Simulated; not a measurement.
C3HF2 (SMILES FC1(F)[C-]=C1) (charge −1)

The calculation's input:

```
crystal:
  periodic: [false, false, false]
  atoms:
    - {symbol: C, position_ang: [-0.216712, 0.566574, 1.018962]}
    - {symbol: C, position_ang: [0.469728, 1.440321, 0.230036]}
    - {symbol: C, position_ang: [0.339884, 0.018702, -0.129961]}
    - {symbol: F, position_ang: [-0.398949, -0.422136, -1.245249]}
    - {symbol: F, position_ang: [1.434020, -0.868284, -0.144473]}
    - {symbol: H, position_ang: [-0.799092, 0.434752, 1.935264]}
basis:
  gaussian:
    orbitals: def2-TZVPD
total_charge: -1
hamiltonian:
  xc: pbe0
output:
  forces: true
  orbitals: {seedname: orbitals}
```

Run with:

```sh
dft run input.yaml --threads 2 --pin off --max-ram 4350MiB --events-out events.jsonl --progress --plain --runs-dir runs
```

Geometry: PBE0-D3(BJ)/def2-SVPD.

Level of theory: isolated molecule in a Gaussian basis; Kohn-Sham density functional theory, functional PBE0.

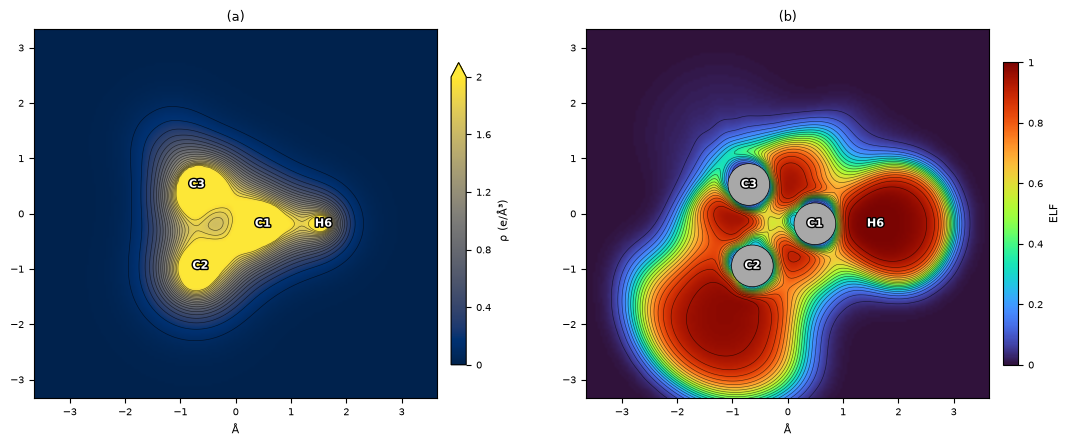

Figure 1. (a) electron density; (b) electron localisation function on the plane of atoms C1, C2 and C3. Grey discs cover the atomic cores in the ELF map.

Describe what can be read from this map.

Answer. Atoms in the plane: C and H. C–C (1.36 Å): ρ is about 2.1 e/Å³ halfway; the ELF peaks at about 0.85 between the atoms; a covalent bond. C–H (1.09 Å): the density is about 1.9 e/Å³ at the midpoint; the ELF climbs to about 1 towards the hydrogen, as it does in any bond to H: a covalent bond by its length. C–C (1.47 Å): the density is about 1.8 e/Å³ at the midpoint; the ELF peaks at about 0.90 between the atoms: a shared electron pair. The ELF also peaks beside C2, away from the bonds: lone-pair regions.

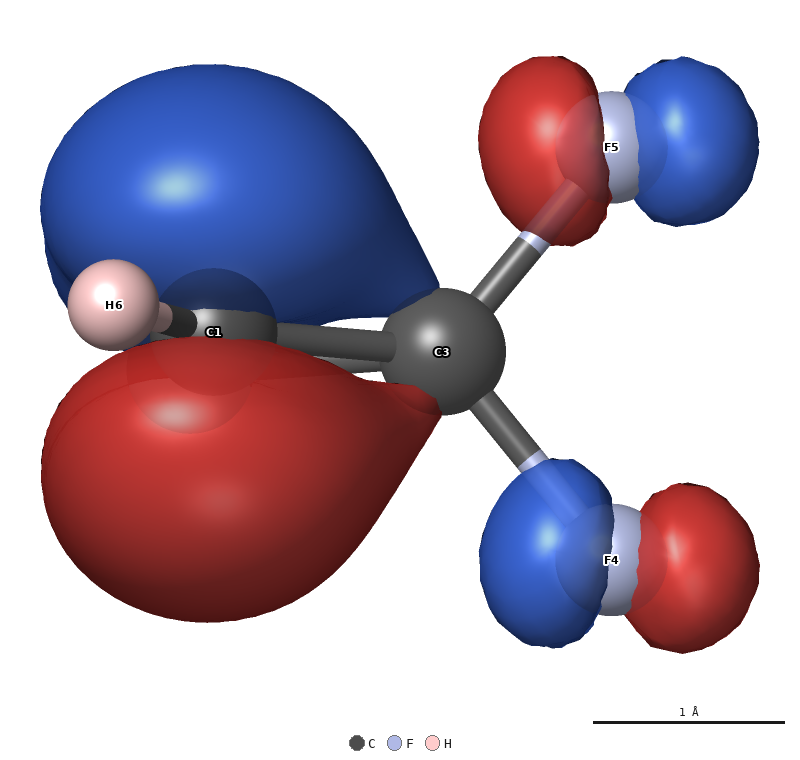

Figure 2. The HOMO−1 at ±0.15 Å⁻³ᐟ² (red and blue are the two phases), seen at a tilt.

Where does this orbital lie, and at what energy?

Answer. It lies mainly on C1 (about 40 %), C2 (about 30 %), C3 (about 10 %), F4 (about 5 %) and F5 (about 5 %); π-bonding across C1–C2. Its energy is −2.62 eV.

Timing: the run behind this (6 atoms in its input) took 3.9 s of wall time on 2 threads of Arm Neoverse V1. The host was shared, and the program was a development build.
